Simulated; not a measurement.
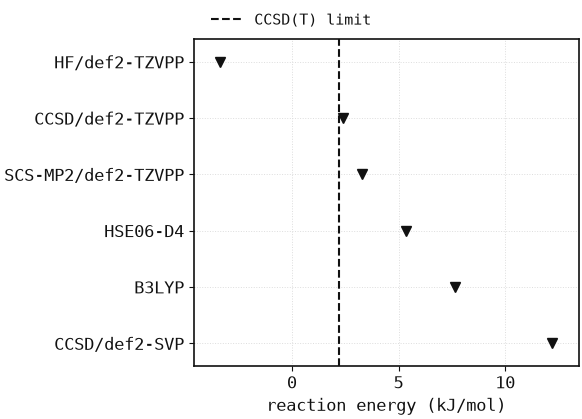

Electronic reaction energy of GeH₂SClF ([F][GeH]([SH])[Cl]) + CH₄F₃HfN (C[NH][Hf]([F])([F])[F]) → CH₅ClFGeN (C[NH][GeH]([F])[Cl]) + HfHSF₃ ([F][Hf]([F])([F])[SH]) (SMILES in brackets) at several levels (functionals in def2-TZVPP unless a basis is named), isolated molecules at PBE0-D4 triple-zeta geometries, minima by their frequencies, no zero-point or thermal terms. The line is frozen-core CCSD(T) at the basis limit (MP2 extrapolated from triple and quadruple zeta, plus CCSD(T) less MP2 in a smaller set). No dispersion term is added to B3LYP. The distance of CCSD/def2-TZVPP, SCS-MP2/def2-TZVPP and CCSD/def2-SVP to the limit includes basis error. Core potentials past Kr.

Question: Which level comes closest to the line (CCSD(T) limit), and which misses most?

Answer: Closest CCSD/def2-TZVPP (2.4 kJ/mol), against 2.2 kJ/mol; farthest CCSD/def2-SVP (12.2 kJ/mol).

Question: Give the values.

Answer:
| level | kJ/mol | less CCSD(T) limit |
| --- | --- | --- |
| HF/def2-TZVPP | −3.4 | −5.6 |
| CCSD/def2-TZVPP | 2.4 | 0.2 |
| SCS-MP2/def2-TZVPP | 3.3 | 1.1 |
| HSE06-D4 | 5.4 | 3.2 |
| B3LYP | 7.6 | 5.4 |
| CCSD/def2-SVP | 12.2 | 10.0 |
| CCSD(T) limit | 2.2 | 0.0 |

Known limits of this run: no scalar relativity up to krypton; outer-core shells are correlated without core-valence functions, which makes the correlated values less sure; spin-orbit coupling is left out, and with Hf it can shift these values; one conformer of each flexible molecule.
